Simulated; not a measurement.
# CdPtF3: a trial structure relaxed

Aim: relax a trial structure of CdPtF3 and see where it ends.

Program: an electronic-structure code. Level of theory: DFT PBE, scalar-relativistic, plane waves, PAW. These are calculated values, not measurements.

## Step 1: The system as given

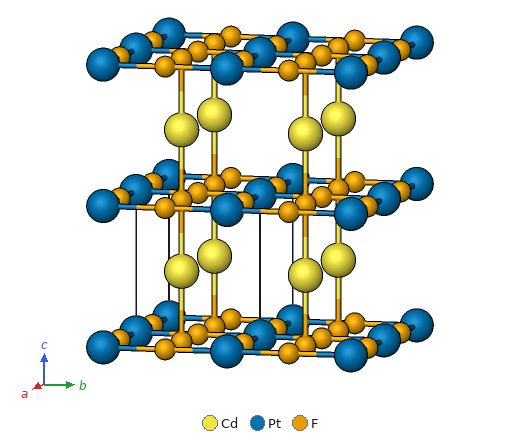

Start, viewed slightly off an axis; cadmium yellow, platinum blue, fluorine amber. 2×2×2 cells are drawn. Atoms on the faces are drawn again on the opposite ones.

As a file:

```xyz
5
Lattice="4.3112 0.0000 0.0000 0.0000 4.3112 0.0000 0.0000 0.0000 4.7901" Properties=species:S:1:pos:R:3 pbc="T T T"
Cd    2.1556    2.1556    2.3950
Pt    0.0000    0.0000    0.0000
F     0.0000    2.1556    0.0000
F     2.1556    0.0000    0.0000
F     2.1556    2.1556    0.0000
```

A structure generator made this guess: random cell by space group and Wyckoff sites (P4/mmm, No. 123). Its size is a rough estimate.

## Step 2: The guess as it stands, on a coarse mesh

input.yaml reads:

```yaml
crystal:
  lattice:
    - [4.31122374, 0.0, 0.0]
    - [0.0, 4.31122374, 0.0]
    - [0.0, 0.0, 4.79009591]
  atoms:
    - { symbol: Cd, position: [0.5, 0.5, 0.5] }
    - { symbol: Pt, position: [0.0, 0.0, 0.0] }
    - { symbol: F, position: [0.0, 0.5, 0.0] }
    - { symbol: F, position: [0.5, 0.0, 0.0] }
    - { symbol: F, position: [0.5, 0.5, 0.0] }
basis:
  ecutwfc: 420
kpoints:
  mp_grid: { grid: [4, 4, 4] }
hamiltonian:
  xc: pbe
scf:
  occupations: { method: gaussian, width: 0.1 }
  lower_state_search: "off"
output:
  forces: true
  stress: true
  eigenvalues: true
```

Command:

```console
$ dft run input.yaml --threads 1 --pin off --max-ram 2560MiB --backend cpu --events-out ev --progress --plain --runs-dir out
```

The program printed (excerpt; [...] marks lines left out):

```text
Warning: RAYON_NUM_THREADS=1 ignored (pool sized by the plan → 1); use --threads N
[...]
Pseudopotentials: kind: paw
Pseudopotential: Cd, paw, valence charge 20, recommended cutoff 420 eV (normal), Cd.paw
Pseudopotential: Pt, paw, valence charge 18, recommended cutoff 420 eV (normal), Pt.paw
Pseudopotential: F, paw, valence charge 7, recommended cutoff 420 eV (normal), F.paw
Functional definition: PBE
[...]
Crystal: 5 atoms, lattice volume = 89.032 Å³
Basis set: ecut = 420 eV, 1697 PW (Γ), exchange–correlation on 60×60×72 points (8 copies of the dense FFT grid, shifted against one another)
Bands: 36, of which v1, the nominal top of the filled ones, is band 30 counted from 1 (29 counted from 0)
Symmetry: 16 space group operations
[...]
SCF converged after 9 iterations
Free energy (F): -23195.989384 eV
[...]
E sigma→0 (E₀):  -23195.975588 eV
Entropy (-TS):   -0.027592 eV (-5.518 meV/atom)
Fermi energy:    6.890476 eV
[...]
--- Forces (eV/Å), atoms counted from 1 ---
  atom   1  Cd     0.00000000     0.00000000     0.00000000
  atom   2  Pt     0.00000000    -0.00000000     0.00000000
  atom   3  F     -0.00000000    -0.00000000     0.00000000
  atom   4  F      0.00000000     0.00000000     0.00000000
  atom   5  F      0.00000000     0.00000000     0.00000000
[...]
--- Stress (GPa, compression-positive) ---
        8.147189       0.000000       0.000000
        0.000000       8.147189       0.000000
        0.000000       0.000000     -15.203254
  P = ⅓ Tr σ = 0.3637 GPa (3.637 kbar)
--- Band table (eV; the first three rows and the last of 18) ---
[...]
```

It took 1.9 s on 1 thread of Intel Xeon 6975P-C (Granite Rapids), shared host; peak memory 0.43 GiB.

From the probe: pressure 0.4 GPa, largest force 0.00 eV/Å, gap on this mesh none (metal). A cheap, loose relaxation comes first.

## Step 3: Spin check on a coarse mesh

Edit input.yaml of step 2 so:

```diff
@@ -7,3 +7,3 @@
     - { symbol: Cd, position: [0.5, 0.5, 0.5] }
-    - { symbol: Pt, position: [0.0, 0.0, 0.0] }
+    - { symbol: Pt, position: [0.0, 0.0, 0.0], spin: 1.0 }
     - { symbol: F, position: [0.0, 0.5, 0.0] }
@@ -24 +24,4 @@
   eigenvalues: true
+  populations: true
+magnetization:
+  spin_polarized: true
```

Command:

```console
$ dft run input.yaml --threads 1 --pin off --max-ram 2560MiB --backend cpu --events-out ev --progress --plain --runs-dir out
```

The program printed (excerpt; [...] marks lines left out):

```text
[...]
SCF converged after 25 iterations
Magnetization: 0.2550 μB (29.6275 up, 29.3725 down)
Absolute magnetization: 0.2600 μB (∫|ρ↑−ρ↓|, with the PAW one-centre terms)
Spin contamination: 0.0027 ħ² per cell (⟨S²⟩ above its minimum at these occupations)
[...]
        0.000000       8.087271       0.000000
        0.000000       0.000000     -15.021601
  P = ⅓ Tr σ = 0.3843 GPa (3.843 kbar)
--- Band table (eV; the first three rows and the last of 36) ---
[...]
--- Löwdin populations: 5 sites ---
  site symbol       q [e]    m [muB]
     0     Cd     18.9139     0.0030
     1     Pt     17.3566     0.1027
     2      F      7.4810     0.0376
     3      F      7.4810     0.0376
     4      F      7.5591     0.0747
  spilling = 0.003532 (of n_electrons = 59.000000)
```

Run time: 11 s. Hardware: 1 thread of Intel Xeon 6975P-C (Granite Rapids), shared host; peak memory 0.47 GiB.

By site:

```
atom  moment in the atom's sphere (μB)  Löwdin electrons
 Cd1                              0.00             18.91
 Pt2                              0.08             17.36
  F3                              0.04              7.48
  F4                              0.04              7.48
  F5                              0.07              7.56
```

The Löwdin counts miss 0.21 of the 59 electrons, which the atomic orbitals do not span, so they are no charges.

The same cell is solved with trial moments on Pt. The largest site moment that stays is 0.08 μB and the cell's total 0.25 μB. The workflow keeps spin only above 0.25 μB on a site, so the next run goes without spin.

(Continued in part 2 of 3.)
